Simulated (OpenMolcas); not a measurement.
# How methods differ on CH7AlOSi (SMILES [CH3][AlH][O][SiH3])

The species is CH7AlOSi (11 atoms), meant as a singlet with charge 0. As SMILES, `[CH3][AlH][O][SiH3]`. The shape is that of a PBE0-D4/def2-TZVP optimisation. This is one conformer, not always the lowest.

```tsv
atom	x (Å)	y (Å)	z (Å)
C	-1.5161	1.5368	-0.4274
Al	-1.1482	-0.1719	0.4194
O	0.4075	-0.8233	0.3504
Si	1.9607	-1.2208	0.1134
H	-0.7966	1.7742	-1.2149
H	-1.4670	2.3454	0.3109
H	-2.5216	1.5665	-0.8570
H	-2.2265	-1.0181	1.2097
H	2.7315	-1.0466	1.3740
H	2.5735	-0.3599	-0.9363
H	2.0681	-2.6394	-0.3215
```

Quantity: the dipole moment, in D. The values are calculated.

```csv
level,kind,program,value (D),CPU time
HF/cc-pVDZ,Hartree–Fock,OpenMolcas,1.13,8.4 s
SVWN5/cc-pVDZ,LDA,OpenMolcas,1.18,27 s
PBE/cc-pVDZ,GGA,OpenMolcas,1.18,39 s
revPBE/cc-pVDZ,GGA,OpenMolcas,1.18,38 s
TPSS/cc-pVDZ,meta-GGA,OpenMolcas,1.13,50 s
r2SCAN/cc-pVDZ,meta-GGA,OpenMolcas,1.18,47 s
BHLYP/cc-pVDZ,global hybrid,OpenMolcas,1.13,34 s
M06-2X/cc-pVDZ,hybrid meta-GGA,OpenMolcas,1.14,50 s
```

The values span 1.13 to 1.18 D. Magnitudes only. Times are those of the runs behind each value, whatever else they computed, on shared processors: orders of magnitude only.

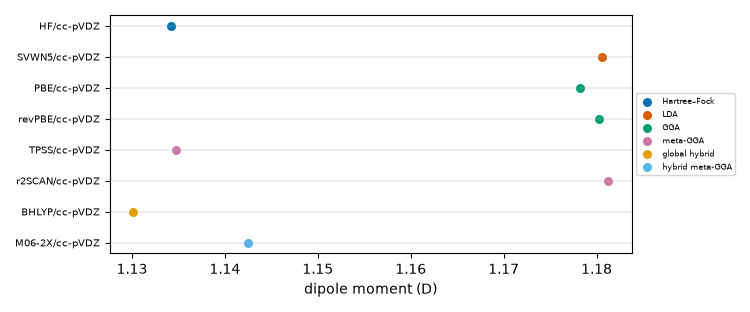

The values of the table, level by level.

Hardware used for the timed runs behind this: one thread of Intel Xeon 6975P-C (Granite Rapids). The hosts were shared with other jobs.
